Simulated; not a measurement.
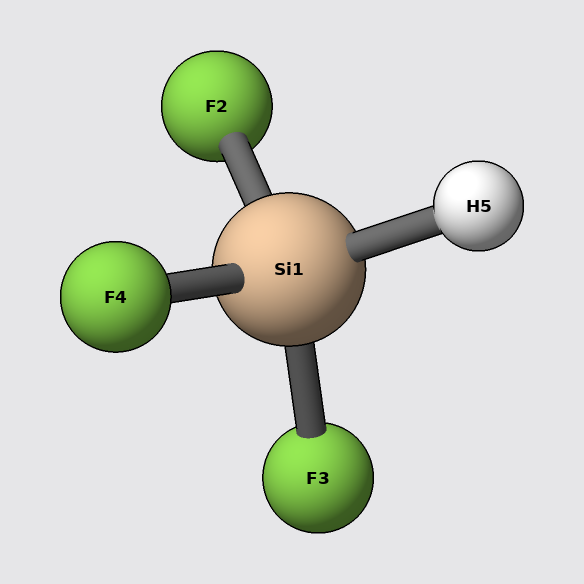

The questions are on Mulliken charges. Computed geometry: PBE0-D4/def2-TZVP optimisation. Level of theory: RKS PBE0-D4/def2-TZVP.

List the Mulliken charges.

```tsv
atom	value (e)
Si1	0.86
F2	−0.28
F3	−0.28
F4	−0.28
H5	−0.02
```

Mulliken values depend strongly on the basis set and can even reverse the polarity of a bond.

Timing: the PBE0-D4/def2-TZVP vibrational analysis behind this (5 atoms in its input) took 13 s on 4 threads of Arm Neoverse V1. The host was shared with other jobs. The program was a development build.
